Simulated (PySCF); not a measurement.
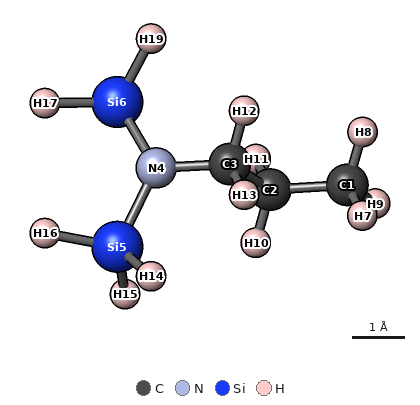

**Figure 1.** The structure (ball-and-stick view, seen at a tilt; atoms are numbered from 1 in the order of the input). Bond lengths as drawn: C–C 1.52 to 1.53 Å, C–H 1.09 Å, C–N 1.45 Å, H–Si 1.46 to 1.47 Å and N–Si 1.74 Å.

## C$_{3}$H$_{13}$NSi$_{2}$: a changed input and its effect

System: C$_{3}$H$_{13}$NSi$_{2}$, SMILES CCCN([SiH3])[SiH3].
Method of run 1: GIAO PBE0/pcSseg-1 NMR shielding, non-relativistic, gas phase (PySCF 2.14.0).

The geometry comes from this level: GFN2-xTB. Text and figures count atoms from 1; the logs count them from 0 in places.

**Input, run 1**
```
{"job": {"kind": "nmr", "xc": "PBE0", "basis": "pcSseg-1", "pop": false, "scf": {"aux": "def2-universal-jkfit", "damp": 0.2}}, "charge": 0, "multiplicity": 1}
C     -2.701154    -0.238073     0.163730
C     -1.215620    -0.565224     0.087838
C     -0.359265     0.698347     0.014974
N      1.061598     0.421876    -0.058997
Si     1.711894     0.018336    -1.616970
Si     1.882070     0.075014     1.430887
H     -3.009927     0.328955    -0.711800
H     -2.916606     0.356468     1.049124
H     -3.293010    -1.149301     0.209898
H     -1.013304    -1.176128    -0.794892
H     -0.916479    -1.140002     0.966821
H     -0.554892     1.313230     0.899199
H     -0.654821     1.276850    -0.865962
H      1.049278     0.903024    -2.577829
H      1.463308    -1.379993    -1.998072
H      3.147722     0.262686    -1.545521
H      3.300388     0.313747     1.190810
H      1.680206    -1.307570     1.889102
H      1.328810     0.997009     2.425003
```

The first line tells a small driver script what to run in PySCF; the rest is the geometry in Å.

Launched with:
```bash
OMP_NUM_THREADS=1 python <driver script> task.json out
```

Hardware: 1 CPU thread, shared host.

**Output (run 1)**
```
damping 0.20 in the first 6 cycles
final grid: 138304 points
cycle   1  E = -755.3445033769  dE =  2.833e-01  |g| = 4.427e-01  |ddm| = 3.713e+00
cycle   2  E = -755.3537842865  dE = -9.281e-03  |g| = 4.041e-01  |ddm| = 7.636e-01
cycle   3  E = -755.3530017703  dE =  7.825e-04  |g| = 4.225e-01  |ddm| = 7.175e-01
cycle   4  E = -755.3446977465  dE =  8.304e-03  |g| = 4.561e-01  |ddm| = 7.931e-01
cycle   5  E = -755.3361859538  dE =  8.512e-03  |g| = 5.139e-01  |ddm| = 8.589e-01
cycle   6  E = -755.2233114901  dE =  1.129e-01  |g| = 8.524e-01  |ddm| = 1.354e+00
cycle   7  E = -754.9784085881  dE =  2.449e-01  |g| = 1.436e+00  |ddm| = 1.890e+00
cycle   8  E = -755.3895977776  dE = -4.112e-01  |g| = 8.540e-02  |ddm| = 9.518e-01
cycle   9  E = -755.3911313378  dE = -1.534e-03  |g| = 3.038e-02  |ddm| = 9.531e-02
cycle  10  E = -755.3913637748  dE = -2.324e-04  |g| = 2.378e-03  |ddm| = 2.794e-02
cycle  11  E = -755.3913650877  dE = -1.313e-06  |g| = 8.889e-04  |ddm| = 3.596e-03
cycle  12  E = -755.3913652543  dE = -1.666e-07  |g| = 2.951e-04  |ddm| = 1.053e-03
cycle  13  E = -755.3913652764  dE = -2.208e-08  |g| = 4.998e-05  |ddm| = 2.978e-04
cycle  14  E = -755.3913652770  dE = -6.371e-10  |g| = 1.251e-05  |ddm| = 7.636e-05
converged SCF energy = -755.3913652770

GIAO shielding tensors (ppm)
atom      isotropic    diamagn.    paramagn.     s11        s22        s33       span
  0 C      173.981     246.185     -72.204    165.915    167.569    188.459     22.543
  1 C      158.172     250.681     -92.509    145.437    160.583    168.497     23.059
  2 C      127.082     246.107    -119.024    101.615    118.022    161.611     59.997
  3 N      250.722     328.739     -78.016    226.955    248.647    276.565     49.609
  4 Si     394.511     881.067    -486.557    337.072    367.126    479.333    142.260
  5 Si     394.520     881.062    -486.543    337.276    367.060    479.224    141.948
  6 H       30.929      29.523       1.406     26.417     29.214     37.156     10.739
  7 H       30.919      29.500       1.419     26.414     29.184     37.161     10.747
  8 H       30.470      28.004       2.466     25.895     27.650     37.866     11.971
  9 H       30.153      33.454      -3.301     25.115     31.064     34.280      9.164
 10 H       30.157      33.456      -3.299     25.124     31.066     34.281      9.157
 11 H       28.738      33.274      -4.536     23.894     29.615     32.705      8.811
 12 H       28.745      33.284      -4.538     23.907     29.630     32.699      8.792
 13 H       27.117      30.406      -3.289     24.015     25.243     32.093      8.078
 14 H       26.839      30.288      -3.450     23.058     25.048     32.409      9.351
 15 H       26.955      30.112      -3.157     23.265     25.515     32.084      8.819
 16 H       26.956      30.103      -3.146     23.266     25.518     32.084      8.818
 17 H       26.840      30.278      -3.438     23.059     25.050     32.410      9.351
 18 H       27.120      30.401      -3.281     24.019     25.243     32.098      8.079
```

The input of run 2 differs as follows (lines with − go, lines with + come):
```diff
-"basis": "pcSseg-1"
+"basis": "STO-3G"
-"scf": {"aux": "def2-universal-jkfit"
-"damp": 0.2}
+"scf": {"level_shift": 0.3
+"guess": "vsap"}
```

Predict how the results change.

The total energy of run 2 is 5497.1 kcal/mol higher, which measures the change of basis and not a stability. The HOMO goes from −6.84 to −3.12 eV. The LUMO goes from 0.34 to 7.57 eV. The dipole moment goes from 0.81 to 0.29 D. Of all shieldings, the largest change is that of Si5 and Si6, by +175.0 ppm. The SCF takes 11 iterations against 14. The basis functions go from 181 to 51.

**Output (run 2)**
```
final grid: 138304 points
cycle   1  E = -746.3545828452  dE = -1.147e+00  |g| = 9.665e-01  |ddm| = 4.239e+00
cycle   2  E = -746.5630095981  dE = -2.084e-01  |g| = 4.626e-01  |ddm| = 1.935e+00
cycle   3  E = -746.6265614455  dE = -6.355e-02  |g| = 1.169e-01  |ddm| = 5.062e-01
cycle   4  E = -746.6307870836  dE = -4.226e-03  |g| = 3.486e-02  |ddm| = 1.325e-01
cycle   5  E = -746.6311673233  dE = -3.802e-04  |g| = 9.475e-03  |ddm| = 3.942e-02
cycle   6  E = -746.6311979443  dE = -3.062e-05  |g| = 2.678e-03  |ddm| = 1.196e-02
cycle   7  E = -746.6312006224  dE = -2.678e-06  |g| = 7.601e-04  |ddm| = 3.692e-03
cycle   8  E = -746.6312008698  dE = -2.474e-07  |g| = 2.261e-04  |ddm| = 1.219e-03
cycle   9  E = -746.6312008940  dE = -2.415e-08  |g| = 7.200e-05  |ddm| = 4.026e-04
cycle  10  E = -746.6312008967  dE = -2.702e-09  |g| = 2.417e-05  |ddm| = 1.422e-04
cycle  11  E = -746.6312008970  dE = -3.317e-10  |g| = 8.241e-06  |ddm| = 5.268e-05
level shift removed, Fock matrix diagonalised once more
converged SCF energy = -746.6312008970

GIAO shielding tensors (ppm)
atom      isotropic    diamagn.    paramagn.     s11        s22        s33       span
  0 C      217.386     243.283     -25.896    210.416    210.453    231.290     20.874
  1 C      210.905     248.115     -37.210    202.190    208.946    221.580     19.390
  2 C      185.894     248.030     -62.136    164.371    173.477    219.835     55.464
  3 N      375.322     312.610      62.712    328.029    352.717    445.221    117.193
  4 Si     569.530     870.124    -300.594    518.390    534.631    655.569    137.179
  5 Si     569.561     870.111    -300.550    518.515    534.589    655.579    137.064
  6 H       32.506      30.709       1.797     26.908     30.415     40.196     13.288
  7 H       32.498      30.684       1.814     26.917     30.380     40.198     13.281
  8 H       32.252      29.377       2.875     26.828     28.666     41.261     14.434
  9 H       32.405      35.027      -2.623     25.519     33.134     38.562     13.043
 10 H       32.414      35.022      -2.608     25.527     33.139     38.575     13.047
 11 H       31.690      35.192      -3.503     25.585     31.361     38.124     12.539
 12 H       31.696      35.215      -3.518     25.587     31.378     38.124     12.537
 13 H       31.025      32.972      -1.947     26.345     28.983     37.747     11.402
 14 H       31.049      33.111      -2.062     26.675     29.006     37.466     10.791
 15 H       31.133      32.005      -0.872     26.051     29.001     38.347     12.296
 16 H       31.134      31.994      -0.860     26.052     29.002     38.347     12.295
 17 H       31.049      33.094      -2.045     26.674     29.008     37.464     10.790
 18 H       31.028      32.957      -1.930     26.346     28.987     37.750     11.404
```

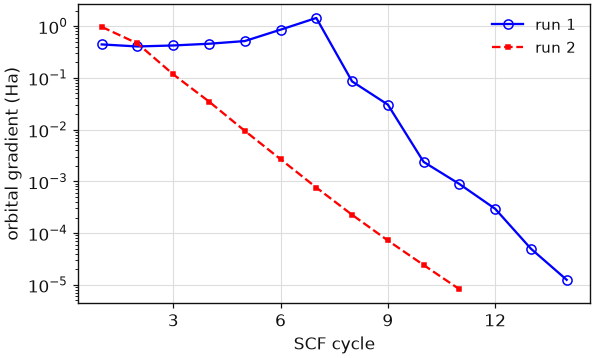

**Figure 2.** Convergence of the two runs: orbital gradient against the SCF cycle. Run 1 takes 14 cycles in all, and run 2 takes 11.

**The two runs side by side**

```tsv
quantity	run 1	run 2
outcome	converged	converged
total energy (hartree)	−755.391365	−746.631201
HOMO (eV)	−6.84	−3.12
LUMO (eV)	0.34	7.57
dipole moment (D)	0.81	0.29
shielding of C1 (ppm)	174.0	217.4
shielding of C2 (ppm)	158.2	210.9
shielding of C3 (ppm)	127.1	185.9
shielding of N4 (ppm)	250.7	375.3
shielding of Si5 (ppm)	394.5	569.5
shielding of Si6 (ppm)	394.5	569.6
shielding of H15 (ppm)	26.8	31.0
SCF iterations	14	11
basis functions	181	51
wall time (shared host)	24 s	5.7 s
```

Hardware used for the timed runs behind this: one thread of Arm Neoverse V1. The machines were shared with other jobs.
